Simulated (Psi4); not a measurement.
# SiH4O4 (orthosilicic acid): B3LYP/6-31G(d) (Cartesian functions)

What is the vertical ionisation energy of SiH4O4 (orthosilicic acid) at B3LYP/6-31G* (Cartesian functions)? 

The results are computed with Psi4 1.11.

**1. The system as given**

SiH4O4 has 9 atoms, charge 0, and is taken as a singlet. As SMILES, `O[Si](O)(O)O`. Geometry: relaxed at PBE0-D4/def2-TZVP. This is one conformer, not always the lowest.

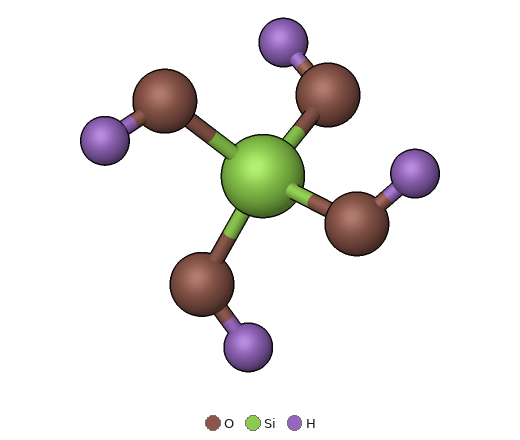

The structure, seen from a chosen angle (oxygen brown, silicon green, hydrogen purple).

**2. A single-point energy at B3LYP/6-31G(d) (Cartesian functions)**

Contents of job.in:

```
memory 2200 mb

molecule {
  0 1
  O     -1.83123910     1.46708888    -1.99849876
  Si     0.00001890     0.00005669    -0.00007559
  O      2.88676453     0.81953643    -0.70326158
  O     -0.08152279    -3.07889298    -0.11319459
  O     -0.97396484     0.79249444     2.81467147
  H     -1.20840427     1.64358930    -3.68936900
  H      4.20705948    -0.25543428    -0.08728645
  H     -1.45138525    -3.88552258     0.75339601
  H     -1.54728885     2.49712190     3.02363739
  units au
  symmetry c1
}

set basis 6-31G*
set puream false
set e_convergence 1e-09
set d_convergence 1e-08
set scf_type pk
set dft_radial_points 99
set dft_spherical_points 590

E = energy('b3lyp')
print_variables()
```

Run with:

```bash
$ psi4 -i job.in -o job.out -n 1
```

job.out:

```text
Psi4 1.11 release

   => Loading Basis Set <=

    Name: 6-31G*
    Role: ORBITAL
    Keyword: BASIS

         ---------------------------------------------------------
                                   SCF
                              RKS Reference
                        1 Threads,   2098 MiB Core
         ---------------------------------------------------------

  ==> Geometry <==

    Molecular point group: c1
    Full point group: C1

    Geometry (in Bohr), charge = 0, multiplicity = 1:

       Center              X                  Y                   Z               Mass
    ------------   -----------------  -----------------  -----------------  -----------------
         O           -1.831250709109     1.467037148509    -1.998433462313    15.994914619570
         SI           0.000007290891     0.000004958509    -0.000010292313    27.976926534650
         O            2.886752920891     0.819484698509    -0.703196282313    15.994914619570
         O           -0.081534399109    -3.078944711491    -0.113129292313    15.994914619570
         O           -0.973976449109     0.792442708509     2.814736767687    15.994914619570
         H           -1.208415879109     1.643537568509    -3.689303702313     1.007825032230
         H            4.207047870891    -0.255486011491    -0.087221152313     1.007825032230
         H           -1.451396859109    -3.885574311491     0.753461307687     1.007825032230
         H           -1.547300459109     2.497070168509     3.023702687687     1.007825032230

  Running in c1 symmetry.

  Rotational constants: A =      0.13812  B =      0.13812  C =      0.12358 [cm^-1]
  Rotational constants: A =   4140.79495  B =   4140.76981  C =   3704.82868 [MHz]
  Nuclear repulsion =  269.977267110290200

  Charge       = 0
  Multiplicity = 1
  Electrons    = 50
  Nalpha       = 25
  Nbeta        = 25

  ==> Algorithm <==

  SCF Algorithm Type is PK.
  DIIS enabled.
  MOM disabled.
  Fractional occupation disabled.
  Guess Type is SAD.
  Energy threshold   = 1.00e-09
  Density threshold  = 1.00e-08
  Integral threshold = 1.00e-12

  ==> Primary Basis <==

  Basis Set: 6-31G*
    Blend: 6-31G*
    Number of shells: 40
    Number of basis functions: 87
    Number of Cartesian functions: 87
    Spherical Harmonics?: false
    Max angular momentum: 2

  ==> DFT Potential <==

   => LibXC <=

    Version 7.1.2

   => Composite Functional: B3LYP <=

    B3LYP Hyb-GGA Exchange-Correlation Functional

    Deriv               =              1
    GGA                 =           TRUE
    Meta                =          FALSE

    Exchange Hybrid     =           TRUE
    MP2 Hybrid          =          FALSE

   => Exchange Functionals <=

    0.0800   Slater exchange
    0.7200         Becke 88

   => Exact (HF) Exchange <=

    0.2000               HF

   => Correlation Functionals <=

    0.1900   Vosko, Wilk & Nusair (VWN5_RPA)
    0.8100   Lee, Yang & Parr

   => LibXC Density Thresholds  <==

    XC_HYB_GGA_XC_B3LYP:  1.00E-15

   => Molecular Quadrature <=

    Radial Scheme          =       TREUTLER
    Pruning Scheme         =           NONE
    Nuclear Scheme         =       TREUTLER

    Blocking Scheme        =         OCTREE
    BS radius alpha        =              1
    Pruning alpha          =              1
    Radial Points          =             99
    Spherical Points       =            590
    Total Points           =         500274
    Total Blocks           =           3551
    Max Points             =            256
    Max Functions          =             85
    Weights Tolerance      =       1.00E-15

  ==> Integral Setup <==

  Using in-core PK algorithm.
   Calculation information:
      Number of atoms:                   9
      Number of AO shells:              40
      Number of primitives:            103
      Number of atomic orbitals:        87
      Number of basis functions:        87

      Integral cutoff                 1.00e-12
      Number of threads:                 1

  Performing in-core PK
  Using 14657412 doubles for integral storage.
  We computed 313247 shell quartets total.
  Whereas there are 336610 unique shell quartets.

  ==> DiskJK: Disk-Based J/K Matrices <==

    J tasked:                  Yes
    K tasked:                  Yes
    wK tasked:                  No
    Memory [MiB]:              535
    Schwarz Cutoff:          1E-12

  Cached 100.0% of DFT collocation blocks in 1.013 [GiB].

  Minimum eigenvalue in the overlap matrix is 8.8840168939E-03.
  Reciprocal condition number of the overlap matrix is 1.4211981185E-03.
    Using symmetric orthogonalization.

  ==> Pre-Iterations <==

  SCF Guess: Superposition of Atomic Densities via on-the-fly atomic UHF (no occupation information).

   -------------------------
    Irrep   Nso     Nmo
   -------------------------
     A         87      87
   -------------------------
    Total      87      87
   -------------------------

  ==> Iterations <==

                        Total Energy        Delta E     RMS |[F,P]|

   @RKS iter SAD:  -592.33023423572126   -5.92330e+02   0.00000e+00
   @RKS iter   1:  -592.43953447335821   -1.09300e-01   1.38822e-02 ADIIS/DIIS
   @RKS iter   2:  -591.91914396699826    5.20391e-01   1.94031e-02 ADIIS/DIIS
   @RKS iter   3:  -592.96559511731914   -1.04645e+00   5.99579e-04 ADIIS/DIIS
   @RKS iter   4:  -592.96653130411141   -9.36187e-04   2.34307e-04 ADIIS/DIIS
   @RKS iter   5:  -592.96672420241953   -1.92898e-04   1.98259e-05 DIIS
   @RKS iter   6:  -592.96672528641216   -1.08399e-06   2.15265e-06 DIIS
   @RKS iter   7:  -592.96672529901946   -1.26073e-08   2.74847e-07 DIIS
   @RKS iter   8:  -592.96672529905049   -3.10365e-11   2.60882e-07 DIIS
   @RKS iter   9:  -592.96672529923285   -1.82354e-10   1.49694e-08 DIIS
   @RKS iter  10:  -592.96672529923433   -1.47793e-12   9.24440e-10 DIIS
  Energy and wave function converged.

  ==> Post-Iterations <==

   Electrons on quadrature grid:
      Ntotal   =   50.0000004829 ; deviation = 4.829e-07

    Orbital Energies [Eh]
    ---------------------

    Doubly Occupied:

       1A    -66.192311     2A    -19.147858     3A    -19.147857
       4A    -19.147852     5A    -19.147850     6A     -5.329752
       7A     -3.689333     8A     -3.689333     9A     -3.689157
      10A     -1.034331    11A     -0.996463    12A     -0.996462
      13A     -0.991044    14A     -0.585625    15A     -0.524351
      16A     -0.524349    17A     -0.515091    18A     -0.391161
      19A     -0.369468    20A     -0.365300    21A     -0.365298
      22A     -0.340591    23A     -0.339187    24A     -0.309042
      25A     -0.309040

    Virtual:

      26A      0.031796    27A      0.088065    28A      0.088066
      29A      0.089944    30A      0.173553    31A      0.173555
      32A      0.186945    33A      0.216867    34A      0.312341
      35A      0.321572    36A      0.360843    37A      0.360845
      38A      0.536961    39A      0.639706    40A      0.807612
      41A      0.813006    42A      0.813008    43A      0.828930
      44A      0.896745    45A      0.938007    46A      0.944726
      47A      0.944729    48A      0.975660    49A      0.995458
      50A      0.995459    51A      1.012971    52A      1.074238
      53A      1.074242    54A      1.103453    55A      1.199669
      56A      1.199674    57A      1.216617    58A      1.235877
      59A      1.305231    60A      1.315805    61A      1.315809
      62A      1.440667    63A      1.718145    64A      1.718145
      65A      1.730287    66A      1.737921    67A      1.756310
      68A      1.771374    69A      1.771375    70A      1.994373
      71A      1.998522    72A      1.998532    73A      2.093972
      74A      2.144490    75A      2.408308    76A      2.408316
      77A      2.412693    78A      2.506522    79A      2.528009
      80A      2.713840    81A      2.713841    82A      2.733078
      83A      2.958398    84A      3.618404    85A      3.723819
      86A      3.729826    87A      3.729830

    Final Occupation by Irrep:
              A
    DOCC [    25 ]
    NA   [    25 ]
    NB   [    25 ]

  @RKS Final Energy:  -592.96672529923433

   => Energetics <=

    Nuclear Repulsion Energy =            269.9772671102901995
    One-Electron Energy =               -1356.6442641541223111
    Two-Electron Energy =                 539.7632323552936668
    DFT Exchange-Correlation Energy =     -46.0629606106960452
    Empirical Dispersion Energy =           0.0000000000000000
    VV10 Nonlocal Energy =                  0.0000000000000000
    Total Energy =                       -592.9667252992343265

Computation Completed

Properties will be evaluated at   0.000000,   0.000000,   0.000000 [a0]

Properties computed using the SCF density matrix

 Multipole Moments:

 ------------------------------------------------------------------------------------
     Multipole            Electronic (a.u.)      Nuclear  (a.u.)        Total (a.u.)
 ------------------------------------------------------------------------------------

 L = 1.  Multiply by 2.5417464519 to convert [e a0] to [Debye]
 Dipole X            :          0.0000236           -0.0000323           -0.0000088
 Dipole Y            :          0.0000739           -0.0002244           -0.0001505
 Dipole Z            :         -0.0000960            0.0003169            0.0002209
 Magnitude           :                                                    0.0002675

 ------------------------------------------------------------------------------------

	total time  =         15 seconds =       0.25 minutes

  Variable Map:
  ----------------------------------------------------------------------------
  "CURRENT ENERGY"              =>    -592.966725299234
  "CURRENT REFERENCE ENERGY"    =>    -592.966725299234
  "DD SOLVATION ENERGY"         =>       0.000000000000
  "DFT FUNCTIONAL TOTAL ENERGY" =>    -592.966725299234
  "DFT TOTAL ENERGY"            =>    -592.966725299234
  "DFT VV10 ENERGY"             =>       0.000000000000
  "DFT XC ENERGY"               =>     -46.062960610696
  "GRID ELECTRONS ALPHA"        =>      25.000000241454
  "GRID ELECTRONS BETA"         =>      25.000000241454
  "GRID ELECTRONS TOTAL"        =>      50.000000482907
  "NUCLEAR REPULSION ENERGY"    =>     269.977267110290
  "ONE-ELECTRON ENERGY"         =>   -1356.644264154122
  "PCM POLARIZATION ENERGY"     =>       0.000000000000
  "PE ENERGY"                   =>       0.000000000000
  "SCF ITERATION ENERGY"        =>    -592.966725299234
  "SCF ITERATIONS"              =>      10.000000000000
  "SCF TOTAL ENERGY"            =>    -592.966725299234
  "TWO-ELECTRON ENERGY"         =>     539.763232355294
  "XC GRID RADIAL POINTS"       =>      99.000000000000
  "XC GRID SPHERICAL POINTS"    =>     590.000000000000
  "XC GRID TOTAL POINTS"        =>  500274.000000000000

  Array Variable Map:
  ----------------------------------------------------------------------------
  "CURRENT DIPOLE"              =>      -0.000008790672 ... 0.000220934369 1 by 3
  "SCF DIPOLE"                  =>      -0.000008790672 ... 0.000220934369 1 by 3
  "SCF TOTAL ENERGIES"          =>    -592.330234235721 ... -592.966725299234 1 by 11

    Psi4 run time: 0:00:14.91
```

It took 17 s on 1 thread of AMD EPYC 7B13 (Zen 3), shared host; peak memory 1.4 GiB.

(Continued in part 2 of 2.)
